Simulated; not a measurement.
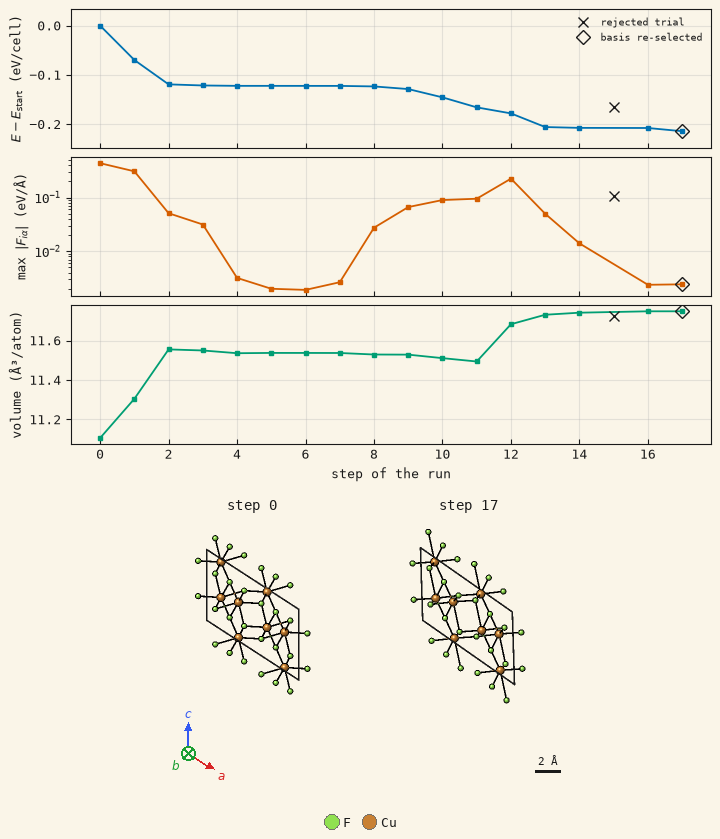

First and last geometry of a relaxation of solid Cu₂F₃ (a generated structure, set up in C2/c), with the history of the run. A ball-and-stick model of the conventional cell (2 times the calculation's cell), seen along the b axis. Lengths and directions refer to the drawn axes.

The start is a swapped structure.

Level of theory: DFT, PAW plane waves, r2SCAN. Settings: plane-wave cutoff 500 eV; k-point mesh 5 × 5 × 5; occupations fermi dirac; smearing width 0.0946 eV; no spin polarisation; cell and atoms relaxed; at most 40 steps.

**What do the curves and the structures tell?**

It converged. Over 15 accepted moves (17 points after the start) the energy falls by 0.214 eV per cell of the calculation. Largest force component: 0.43 eV/Å at the start, 0.0024 eV/Å at the end. Pressure: 4.75 GPa at the start and 0.02 GPa at the end. The line search rejected the trial step at point 15 of the run, counted from 0. At 1 point the geometry stayed and the basis and grid were re-selected for the new cell (energy shift of 6.5 meV per cell of the calculation at most each time). The largest moves relative to the cell, 0.36 Å, are those of F atoms. By element the largest moves are F 0.36 Å, Cu 0.08 Å. The volume changes by +5.8 %, with a 8.912 → 9.093 Å (+2.0 %), b 5.178 → 5.471 Å (+5.6 %), c 5.738 → 5.894 Å (+2.7 %), β 123.0° → 126.7°. Some distances before and after: Cu–F 2.163 → 2.625 Å, Cu–F 1.991 → 2.181 Å, Cu–F 2.137 → 2.030 Å, Cu–F 2.109 → 2.039 Å. Bond angles that change, for instance: F–Cu–F 96.3° → 115.4°, Cu–F–Cu 126.2° → 109.9°, F–Cu–F 162.0° → 177.6°. The space group stays C2/c (No. 15). The run took 9.6 min on 2 threads of Arm Neoverse V1, with other jobs on the host, peak memory 0.93 GiB.

| step | E − E(0), meV/atom | largest force component, eV/Å | pressure, GPa | volume, Å³/atom | note |
| --- | --- | --- | --- | --- | --- |
| 0 | 0.00 | 0.4347 | 4.75 | 11.106 |  |
| 1 | -6.97 | 0.3068 | 2.48 | 11.305 |  |
| 2 | -11.91 | 0.0510 | -0.10 | 11.555 |  |
| 3 | -12.13 | 0.0314 | -0.08 | 11.550 |  |
| 4 | -12.21 | 0.0032 | 0.01 | 11.536 |  |
| 5 | -12.21 | 0.0020 | 0.00 | 11.537 |  |
| 6 | -12.22 | 0.0019 | -0.01 | 11.537 |  |
| 7 | -12.22 | 0.0027 | -0.01 | 11.537 |  |
| 8 | -12.33 | 0.0274 | 0.02 | 11.529 |  |
| 9 | -12.86 | 0.0664 | -0.05 | 11.528 |  |
| 10 | -14.54 | 0.0897 | -0.12 | 11.511 |  |
| 11 | -16.57 | 0.0949 | 0.27 | 11.494 |  |
| 12 | -17.80 | 0.2242 | -0.48 | 11.683 |  |
| 13 | -20.57 | 0.0498 | 0.03 | 11.731 |  |
| 14 | -20.73 | 0.0140 | -0.01 | 11.741 |  |
| 15 | -16.43 | 0.1059 | -0.78 | 11.726 | rejected |
| 16 | -20.76 | 0.0024 | 0.04 | 11.748 |  |
| 17 | -21.41 | 0.0024 | 0.02 | 11.748 | same geometry, new basis |
